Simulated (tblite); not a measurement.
## C$_{5}$H$_{12}$Ge: saddle-point search

- system: C$_{5}$H$_{12}$Ge
- method: GFN2-xTB saddle search (eigenvector following) and harmonic vibrations, gas phase (tblite 0.8.0)

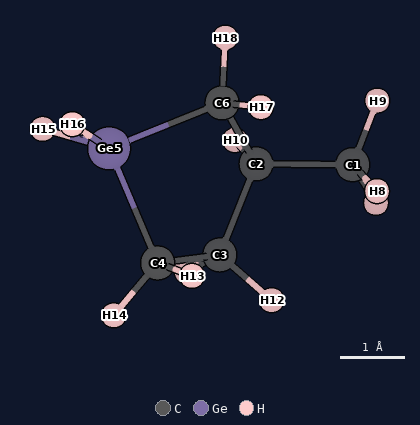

The starting structure (ball-and-stick view, seen at a tilt; atoms are numbered from 1 in the order of the input). Sticks mark near contacts. Bond lengths as drawn: C–C 1.53 to 1.56 Å, C–Ge 1.97 Å, C–H 1.09 to 1.10 Å and Ge–H 1.50 to 1.51 Å.

Results in brief:

- outcome: converged
- total energy: −509.7064 eV
- point group: C1
- hardware: 1 CPU thread, shared host
- wall time: 1.6 s
- peak memory: 0.2 GiB

The input:
```
{"job": {"xc": "GFN2-xTB", "basis": "xTB", "kind": "saddle"}, "charge": 0, "multiplicity": 1}
C      2.125649    -0.160870     0.271564
C      0.778016     0.032996    -0.415779
C     -0.133717    -1.214542    -0.227930
C     -1.507472    -0.877878     0.362508
Ge    -1.824054     0.975568    -0.229176
C      0.094434     1.322092     0.058458
H      2.647266    -1.019240    -0.149853
H      1.986501    -0.330522     1.338257
H      2.751382     0.720371     0.139818
H      0.968576     0.142225    -1.489182
H     -0.283247    -1.668912    -1.207915
H      0.372827    -1.954858     0.396114
H     -1.454069    -0.864354     1.452936
H     -2.249034    -1.626032     0.087984
H     -2.254272     1.086596    -1.665809
H     -2.792365     1.796476     0.581033
H      0.250222     1.450042     1.133023
H      0.523357     2.190841    -0.436053
```

The first line tells a small driver script what to run in tblite; the rest is the geometry in Å.

Launch command:
```bash
OMP_NUM_THREADS=1 python <driver script> task.json out
```

What the program printed:
```
step      E/eV     max force
  0    -509.70192   0.0604
  1    -509.70601   0.0459
  2    -509.70633   0.0073
  3    -509.70637   0.0102
  4    -509.70635   0.0022
lowest wavenumbers (cm-1): -80.6 128.8 256.1 285.8 321.4 396.9
```

Trajectory as extended XYZ (Å, eV, eV/Å), 5 frames, from step=0 to step=4:
```
18
Properties=species:S:1:pos:R:3:forces:R:3 step=0 energy=-509.70192
C     2.1256   -0.1609    0.2716   -0.0040  -0.0160   0.0240
C     0.7780    0.0330   -0.4158   -0.0390  -0.0170  -0.0290
C    -0.1337   -1.2145   -0.2279    0.0010   0.0450  -0.0080
C    -1.5075   -0.8779    0.3625    0.0010   0.0080   0.0340
Ge   -1.8241    0.9756   -0.2292    0.0040   0.0090  -0.0130
C     0.0944    1.3221    0.0585    0.0020  -0.0200   0.0420
H     2.6473   -1.0192   -0.1499    0.0010   0.0230   0.0220
H     1.9865   -0.3305    1.3383    0.0140   0.0210  -0.0040
H     2.7514    0.7204    0.1398   -0.0020  -0.0170   0.0070
H     0.9686    0.1422   -1.4892   -0.0150  -0.0050  -0.0060
H    -0.2832   -1.6689   -1.2079    0.0000  -0.0570  -0.0200
H     0.3728   -1.9549    0.3961   -0.0210   0.0390  -0.0110
H    -1.4541   -0.8644    1.4529    0.0050  -0.0290   0.0200
H    -2.2490   -1.6260    0.0880    0.0440   0.0250  -0.0280
H    -2.2543    1.0866   -1.6658   -0.0110   0.0140  -0.0200
H    -2.7924    1.7965    0.5810    0.0120  -0.0120   0.0150
H     0.2502    1.4500    1.1330    0.0140   0.0020  -0.0160
H     0.5234    2.1908   -0.4361   -0.0040  -0.0130  -0.0100
18
Properties=species:S:1:pos:R:3:forces:R:3 step=1 energy=-509.70601
C     2.1100   -0.1590    0.3105   -0.0110  -0.0220   0.0080
C     0.7872    0.0259   -0.4308    0.0190  -0.0010   0.0050
C    -0.1314   -1.2159   -0.2550    0.0010   0.0050  -0.0010
C    -1.4978   -0.8846    0.3538   -0.0010  -0.0050   0.0080
Ge   -1.8269    0.9768   -0.2068   -0.0080   0.0160  -0.0040
C     0.1005    1.3257    0.0122    0.0140   0.0180   0.0130
H     2.6426   -1.0335   -0.0624   -0.0240   0.0320   0.0160
H     1.9321   -0.2906    1.3779    0.0070   0.0060  -0.0450
H     2.7476    0.7128    0.1736   -0.0030  -0.0060   0.0040
H     1.0135    0.1186   -1.4991   -0.0020  -0.0020   0.0230
H    -0.2906   -1.6643   -1.2377    0.0010  -0.0010   0.0010
H     0.3759   -1.9638    0.3576   -0.0020   0.0040  -0.0020
H    -1.4386   -0.9014    1.4444   -0.0020  -0.0010  -0.0130
H    -2.2396   -1.6241    0.0604    0.0050   0.0050   0.0000
H    -2.3314    1.1185   -1.6201    0.0100  -0.0010   0.0290
H    -2.7497    1.7842    0.6706    0.0180  -0.0160  -0.0160
H     0.2868    1.4955    1.0769   -0.0060  -0.0020  -0.0410
H     0.5100    2.1791   -0.5260   -0.0160  -0.0300   0.0170
18
Properties=species:S:1:pos:R:3:forces:R:3 step=2 energy=-509.70633
C     2.1093   -0.1578    0.3106    0.0020  -0.0010   0.0000
C     0.7874    0.0253   -0.4302   -0.0010   0.0020   0.0000
C    -0.1303   -1.2167   -0.2528    0.0000   0.0010   0.0000
C    -1.4995   -0.8860    0.3499   -0.0050  -0.0020   0.0030
Ge   -1.8260    0.9777   -0.2037   -0.0010   0.0010  -0.0010
C     0.1010    1.3259    0.0102    0.0020   0.0040   0.0030
H     2.6403   -1.0329   -0.0599    0.0000   0.0010   0.0020
H     1.9323   -0.2866    1.3771   -0.0010   0.0010  -0.0010
H     2.7476    0.7129    0.1717    0.0000  -0.0010   0.0000
H     1.0134    0.1161   -1.4980    0.0010   0.0010   0.0000
H    -0.2844   -1.6698   -1.2340    0.0000  -0.0010  -0.0020
H     0.3759   -1.9609    0.3648    0.0010  -0.0010   0.0010
H    -1.4466   -0.9084    1.4405   -0.0010   0.0000  -0.0040
H    -2.2406   -1.6231    0.0488    0.0030   0.0040   0.0010
H    -2.3338    1.1256   -1.6132    0.0000   0.0000   0.0040
H    -2.7442    1.7818    0.6784    0.0030  -0.0020  -0.0020
H     0.2904    1.5003    1.0723    0.0000   0.0000  -0.0070
H     0.5078    2.1767   -0.5324   -0.0030  -0.0060   0.0030
18
Properties=species:S:1:pos:R:3:forces:R:3 step=3 energy=-509.70637
C     2.1125   -0.1562    0.3041    0.0070  -0.0020   0.0050
C     0.7862    0.0252   -0.4289   -0.0040  -0.0020   0.0010
C    -0.1287   -1.2180   -0.2457   -0.0010  -0.0030   0.0000
C    -1.5039   -0.8869    0.3440   -0.0020  -0.0030   0.0010
Ge   -1.8255    0.9793   -0.2042   -0.0040  -0.0010   0.0010
C     0.1010    1.3248    0.0153   -0.0030  -0.0040  -0.0040
H     2.6394   -1.0349   -0.0641   -0.0020   0.0060   0.0020
H     1.9414   -0.2778    1.3726    0.0030   0.0000  -0.0050
H     2.7516    0.7125    0.1558   -0.0010  -0.0040   0.0010
H     1.0054    0.1165   -1.4980    0.0000   0.0000  -0.0050
H    -0.2729   -1.6821   -1.2233    0.0010   0.0000   0.0030
H     0.3755   -1.9538    0.3838   -0.0010   0.0020  -0.0010
H    -1.4619   -0.9132    1.4349   -0.0010  -0.0010  -0.0030
H    -2.2432   -1.6219    0.0335    0.0030   0.0030   0.0000
H    -2.3308    1.1349   -1.6134    0.0000   0.0000   0.0000
H    -2.7443    1.7796    0.6801    0.0000   0.0000   0.0000
H     0.2893    1.4957    1.0777    0.0010   0.0010   0.0090
H     0.5089    2.1764   -0.5242    0.0040   0.0080  -0.0050
18
Properties=species:S:1:pos:R:3:forces:R:3 step=4 energy=-509.70635
C     2.1104   -0.1568    0.3095    0.0000  -0.0010   0.0010
C     0.7875    0.0248   -0.4301    0.0010   0.0000   0.0000
C    -0.1292   -1.2177   -0.2502    0.0000   0.0000   0.0000
C    -1.5017   -0.8872    0.3457    0.0000   0.0000   0.0000
Ge   -1.8260    0.9786   -0.2022   -0.0010   0.0010   0.0000
C     0.1014    1.3257    0.0098    0.0010   0.0010   0.0000
H     2.6395   -1.0347   -0.0570   -0.0010   0.0020   0.0000
H     1.9342   -0.2797    1.3769    0.0010   0.0000  -0.0020
H     2.7499    0.7121    0.1654    0.0000   0.0000   0.0000
H     1.0122    0.1146   -1.4983    0.0000   0.0000   0.0010
H    -0.2780   -1.6761   -1.2297    0.0000   0.0000   0.0000
H     0.3759   -1.9578    0.3735    0.0000   0.0000   0.0000
H    -1.4552   -0.9138    1.4363    0.0000   0.0000   0.0000
H    -2.2418   -1.6222    0.0378    0.0000   0.0000   0.0000
H    -2.3374    1.1330   -1.6094    0.0010   0.0000   0.0010
H    -2.7411    1.7796    0.6854    0.0010   0.0000  -0.0010
H     0.2924    1.5018    1.0712   -0.0010   0.0000  -0.0010
H     0.5071    2.1757   -0.5346    0.0000  -0.0010   0.0010
```

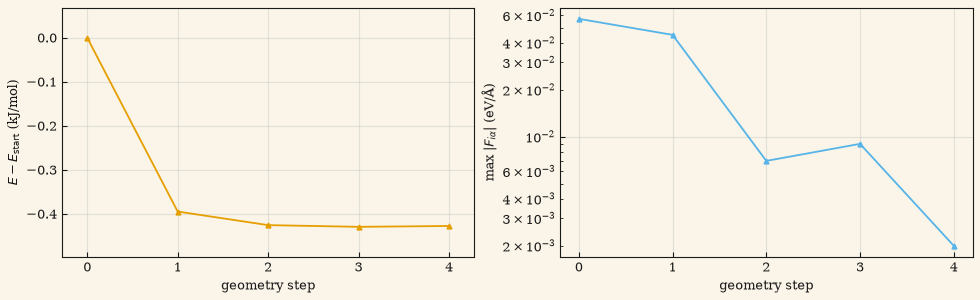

Progress of the saddle-point search, step by step (steps are counted from 0).

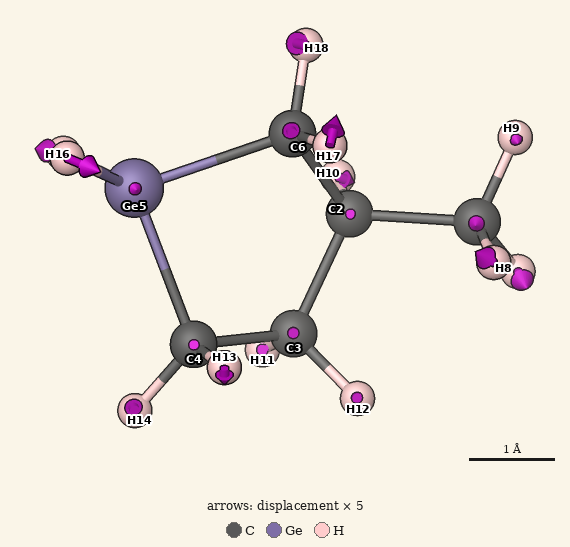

The starting structure with the displacements as pink arrows, magnified 5 times (ball-and-stick view, seen at a tilt). The two geometries are laid on each other by the best rigid fit. H16 moves most after the best rigid fit: 0.12 Å. By element the largest moves are H 0.12 Å, C 0.05 Å, Ge 0.03 Å. The energy falls by 0.43 kJ/mol in 4 geometry steps. Largest force component: 0.057 eV/Å at the start, 0.002 eV/Å at the end. (Atoms are counted from 1 in the order of the input.)

Hardware used: one thread of AMD EPYC 9R45. The machine was shared with other jobs.
